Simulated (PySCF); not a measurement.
# C6H7ClGe: what the fields show

```yaml
atoms:
  - { symbol: C, position_ang: [2.8007, -1.2011, 0.5951] }
  - { symbol: C, position_ang: [1.6452, -0.8877, 0.6319] }
  - { symbol: C, position_ang: [0.2561, -0.5043, 0.6244] }
  - { symbol: C, position_ang: [-0.5012, -1.1949, -0.4797] }
  - { symbol: C, position_ang: [-1.2905, -0.5155, -1.2971] }
  - { symbol: C, position_ang: [-1.4656, 0.9665, -1.1588] }
  - { symbol: Ge, position_ang: [-0.0938, 1.4532, 0.2169] }
  - { symbol: Cl, position_ang: [1.5813, 2.4312, -0.6133] }
  - { symbol: H, position_ang: [3.8110, -1.4828, 0.5826] }
  - { symbol: H, position_ang: [-0.1831, -0.7629, 1.5945] }
  - { symbol: H, position_ang: [-0.3571, -2.2613, -0.5792] }
  - { symbol: H, position_ang: [-1.8309, -1.0090, -2.0932] }
  - { symbol: H, position_ang: [-2.4764, 1.2013, -0.8222] }
  - { symbol: H, position_ang: [-1.3225, 1.4631, -2.1193] }
  - { symbol: H, position_ang: [-0.5775, 2.3121, 1.3899] }
```

Geometry: GFN2-xTB.

These are results of CAM-B3LYP/def2-SVPD, SCF density, gas phase (PySCF), not measurements.

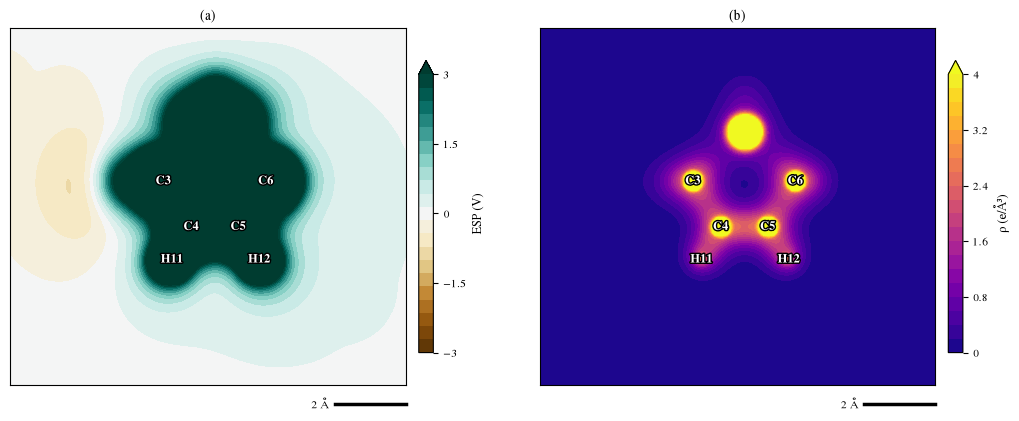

Figure 1. (a) electrostatic potential; (b) total electron density on the plane of atoms C4, C5 and H12.

Question: Read the bonding off the picture.

Answer:
- The section cuts through C and H sites.
- C–C (1.32 Å): the density is about 2.4 e/Å³ at the midpoint.
- In this plane, outside the dense part of the molecule, the potential is most negative (−0.7 V) near C2, which lies off the plane.

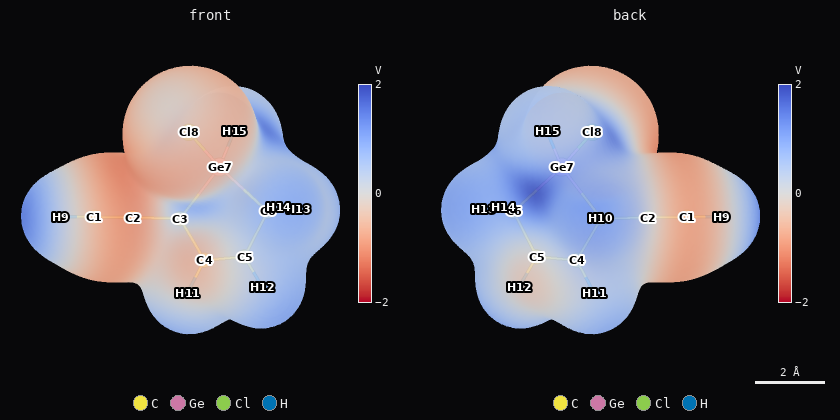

Figure 2. The molecular electrostatic potential painted on the density surface at 0.002 e/bohr³, seen from the front and from behind; red is negative and blue positive.

Question: Where is the surface potential most negative and most positive?

Answer: The most negative region (about −1.1 V) lies over C1, C2 and Cl8, the most positive (about +1.6 V) over Ge7.

Question: How polar is the molecule by this calculation?

Answer: Its dipole moment is 2.35 D.

Cost: the TDDFT CAM-B3LYP/def2-SVPD run behind this (15 atoms in its input) needed 2.5 min on one thread of Arm Neoverse N1, with a peak memory of 1.1 GiB. The host was shared, so the time is rough.
